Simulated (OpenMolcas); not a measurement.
# Multiconfigurational calculation, with input and output: Cr⁴⁺ complex

System: Cr⁴⁺ with 6 ligands (NH3; octahedron, 2.09 Å), with no charges around it.
Method: state-averaged SS-CASPT2, IPEA shift 0.25, imaginary shift 0.1 hartree, closed shells 3s 3p of the metal and the valence shells of the ligands correlated, active space 2 electrons in the shell 3d, basis ANO-RCC-VDZP on the metal and ANO-RCC-VDZP on the ligands, DKH2 scalar Hamiltonian, spin-orbit coupling by RASSI with atomic mean-field integrals (OpenMolcas).

### Input file
```
&GATEWAY
Coord
25

Cr 0.0 0.0 0.0
N 2.090000 0.000000 0.000000
H 2.472099 0.945728 0.000000
H 2.472099 -0.472864 0.819024
H 2.472099 -0.472864 -0.819024
N 0.000000 2.090000 0.000000
H 0.000000 2.472099 0.945728
H 0.819024 2.472099 -0.472864
H -0.819024 2.472099 -0.472864
N -2.090000 0.000000 0.000000
H -2.472099 -0.945728 0.000000
H -2.472099 0.472864 -0.819024
H -2.472099 0.472864 0.819024
N 0.000000 -2.090000 0.000000
H 0.000000 -2.472099 -0.945728
H -0.819024 -2.472099 0.472864
H 0.819024 -2.472099 0.472864
N 0.000000 0.000000 2.090000
H 0.945728 0.000000 2.472099
H -0.472864 0.819024 2.472099
H -0.472864 -0.819024 2.472099
N 0.000000 0.000000 -2.090000
H -0.945728 0.000000 -2.472099
H 0.472864 -0.819024 -2.472099
H 0.472864 0.819024 -2.472099
Basis=Cr.ANO-RCC-VDZP,H.ANO-RCC-VDZP,N.ANO-RCC-VDZP
Group=XYZ
NoMove
AngMom=0.0 0.0 0.0
AMFI
RICD
&SEWARD
&RASSCF
FileOrb=start.orb
Symmetry=1
Spin=3
nActEl=2 0 0
Inactive=18 21
Ras2=5 0
CIRoot=10 10 1
SDav=10
CIMx=300
Iter=150 100
PrWF=0.3
OrbListing=Nothing
MaxOrb=0
LevShft=1.0
>>> COPY $Project.JobIph JOB001
&RASSCF
FileOrb=start.orb
Symmetry=1
Spin=1
nActEl=2 0 0
Inactive=18 21
Ras2=5 0
CIRoot=15 15 1
SDav=15
CIMx=300
Iter=150 100
PrWF=0.3
OrbListing=Nothing
MaxOrb=0
LevShft=1.0
>>> COPY $Project.JobIph JOB002
&RASSI
NrOfJobIphs=2 10 15
1 2 3 4 5 6 7 8 9 10
1 2 3 4 5 6 7 8 9 10 11 12 13 14 15
IphNames
JOB001
JOB002
EJob
SpinOrbit
DIPRint=1.0
SOCoupling=1000.0
Subsets=2
Property=9
'ANGMOM' 1 'ANGMOM' 2 'ANGMOM' 3 'MLTPL  1' 1 'MLTPL  1' 2 'MLTPL  1' 3
'AMFI' 1 'AMFI' 2 'AMFI' 3
SOProperty=3
'ANGMOM' 1 'ANGMOM' 2 'ANGMOM' 3
>>> COPY JOB001 $Project.JobIph
&CASPT2
Multistate=10 1 2 3 4 5 6 7 8 9 10
NoMult
Frozen=5 6
IPEA=0.25
Imaginary=0.1
MaxIter=60
WThr=0.0 0.3 0.05
PrWF=0.5
NoMix
>>> COPY JOB002 $Project.JobIph
&CASPT2
Multistate=15 1 2 3 4 5 6 7 8 9 10 11 12 13 14 15
NoMult
Frozen=5 6
IPEA=0.25
Imaginary=0.1
MaxIter=60
WThr=0.0 0.3 0.05
PrWF=0.5
NoMix
```

The file start.orb holds starting orbitals from an earlier step. A driver script formed the levels outside the program, from RASSI's spin-orbit matrix and the CASPT2 energies (for multi-state variants, the effective Hamiltonian), averaged over the components of each term or state. The log and the time are those of the CASPT2 step.

Hardware: 1 thread of Arm Neoverse V2, 24 GiB of memory available, shared host.

Command:
```bash
OMP_NUM_THREADS=1 MOLCAS_MEM=2457 MOLCAS_PROJECT=a pymolcas a.inp > a.log  # once for each step of the input, in one work folder
```

### Log (extracts)
```
--- CASPT2 ---
Orbital specifications:
      -----------------------

      Symmetry species                           1   2
                                                ag  au
      Frozen orbitals                            5   6
      Inactive orbitals                         13  15
      Active orbitals                            5   0
      Secondary orbitals                        79  85
      Deleted orbitals                           0   0
      Number of basis functions                102 106
Type of calculation                        SS-CASPT2
      Fock operator                              state-specific
      IPEA shift                                 0.25
      Real shift                                 0.00
      Imaginary shift                            0.10
      The input orbitals will be transformed to quasi-canonical
Reference energy:       -1385.3840781978
      E2 (Non-variational):      -1.6477824089
      Shift correction:          -0.0018120906
      E2 (Variational):          -1.6495944995
      Total energy:           -1387.0336726973
      Residual norm:              0.0000008240
      Reference weight:           0.67247
      Contributions to the CASPT2 correlation energy
      Active & Virtual Only:         -0.0055599266
      One Inactive Excited:          -0.1374611508
      Two Inactive Excited:          -1.5047613315
Reference energy:       -1385.3840781978
      E2 (Non-variational):      -1.6477700136
      Shift correction:          -0.0018121166
      E2 (Variational):          -1.6495821302
      Total energy:           -1387.0336603280
      Residual norm:              0.0000008217
      Reference weight:           0.67247
      Contributions to the CASPT2 correlation energy
      Active & Virtual Only:         -0.0055598620
      One Inactive Excited:          -0.1374446755
      Two Inactive Excited:          -1.5047654761
::    CASPT2 Root  1     Total energy:  -1387.03367270
::    CASPT2 Root  2     Total energy:  -1387.03366033
::    CASPT2 Root  3     Total energy:  -1387.03298326
::    CASPT2 Root  4     Total energy:  -1386.89470312
::    CASPT2 Root  5     Total energy:  -1386.89523739
::    CASPT2 Root  6     Total energy:  -1386.89585340
::    CASPT2 Root  7     Total energy:  -1386.85666496
::    CASPT2 Root  8     Total energy:  -1386.85701474
::    CASPT2 Root  9     Total energy:  -1386.85732859
::    CASPT2 Root 10     Total energy:  -1386.72420577
--- CASPT2 ---
Orbital specifications:
      -----------------------

      Symmetry species                           1   2
                                                ag  au
      Frozen orbitals                            5   6
      Inactive orbitals                         13  15
      Active orbitals                            5   0
      Secondary orbitals                        79  85
      Deleted orbitals                           0   0
      Number of basis functions                102 106
Type of calculation                        SS-CASPT2
      Fock operator                              state-specific
      IPEA shift                                 0.25
      Real shift                                 0.00
      Imaginary shift                            0.10
      The input orbitals will be transformed to quasi-canonical
Reference energy:       -1385.3140748370
      E2 (Non-variational):      -1.6700030084
      Shift correction:          -0.0019518964
      E2 (Variational):          -1.6719549048
      Total energy:           -1386.9860297418
      Residual norm:              0.0000008234
      Reference weight:           0.66676
      Contributions to the CASPT2 correlation energy
      Active & Virtual Only:         -0.0094913050
      One Inactive Excited:          -0.1451337767
      Two Inactive Excited:          -1.5153779267
Reference energy:       -1385.3136157307
      E2 (Non-variational):      -1.6703641503
      Shift correction:          -0.0019436487
      E2 (Variational):          -1.6723077990
      Total energy:           -1386.9859235298
      Residual norm:              0.0000008317
      Reference weight:           0.66689
      Contributions to the CASPT2 correlation energy
      Active & Virtual Only:         -0.0095499879
      One Inactive Excited:          -0.1453957968
      Two Inactive Excited:          -1.5154183656
::    CASPT2 Root  1     Total energy:  -1386.98602974
::    CASPT2 Root  2     Total energy:  -1386.98592353
::    CASPT2 Root  3     Total energy:  -1386.98577421
::    CASPT2 Root  4     Total energy:  -1386.98479183
::    CASPT2 Root  5     Total energy:  -1386.98429656
::    CASPT2 Root  6     Total energy:  -1386.91809217
::    CASPT2 Root  7     Total energy:  -1386.85141808
::    CASPT2 Root  8     Total energy:  -1386.85146730
::    CASPT2 Root  9     Total energy:  -1386.85287119
::    CASPT2 Root 10     Total energy:  -1386.83693576
::    CASPT2 Root 11     Total energy:  -1386.83679979
::    CASPT2 Root 12     Total energy:  -1386.83764593
::    CASPT2 Root 13     Total energy:  -1386.69383040
::    CASPT2 Root 14     Total energy:  -1386.69392744
::    CASPT2 Root 15     Total energy:  -1386.65322238
```

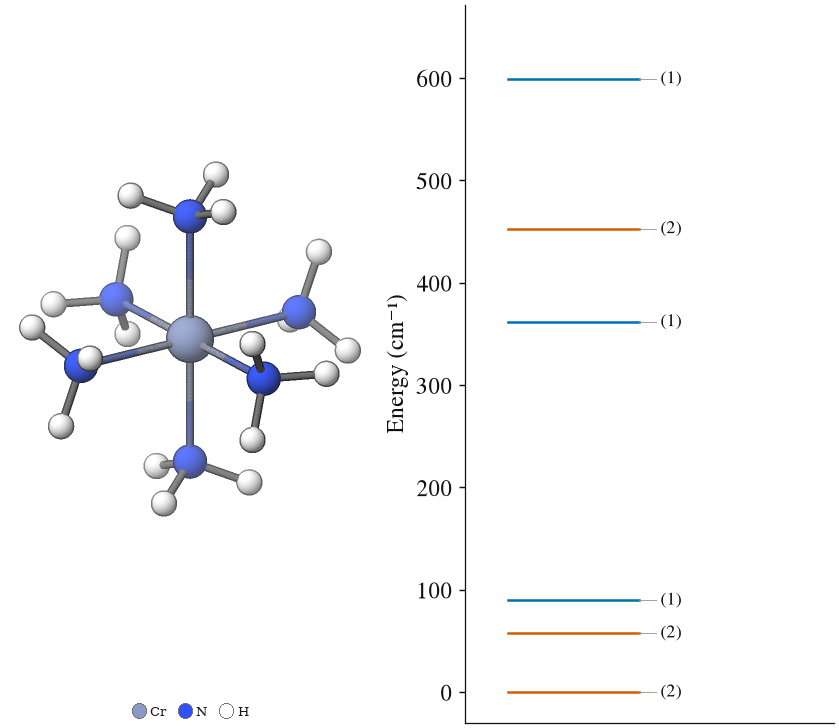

Cr⁴⁺ (3d²) with 6 ligands, NH₃, at 2.09 Å (arrangement: octahedron, Ci), and its levels. Labels give the representation in O, Td, D4 or D3 as the site allows (double group for half-integer spin) where it could be assigned and, in brackets, the degeneracy; spin-free states, where drawn, share the zero of the spin-orbit levels. The ground level is doubly degenerate, 100 % from states of spin multiplicity 3. Its principal g values are 0.00, 0.00 and 1.63, easy-axis. The next level lies at 58 cm⁻¹.

### Key numbers

| quantity | value |
| --- | --- |
| outcome | converged |
| energy of the lowest spin-free term | −1387.03367 hartree |
| energy of the lowest spin-orbit level | −1387.03452 hartree |
| CASPT2 correlation energy | −1.6496 hartree |
| largest spread among components of a term | 117.3 cm⁻¹ |
| lowest reference weight | 0.661 |
| wall time | 3.5 min |
| peak memory | 0.18 GiB |

### Notes

The components of ³ (unassigned), which symmetry makes degenerate, are split by 117 cm⁻¹ in CASPT2, and those of 2 more by over 50 cm⁻¹. This is an artefact; the levels of such states rest on averages and are uncertain by about as much. Caveats: orbital doublet at a regular site, Jahn-Teller distortion not allowed for; covalent bonds, ligand orbitals missing from the active space; distances are set from ionic radii, not optimised.
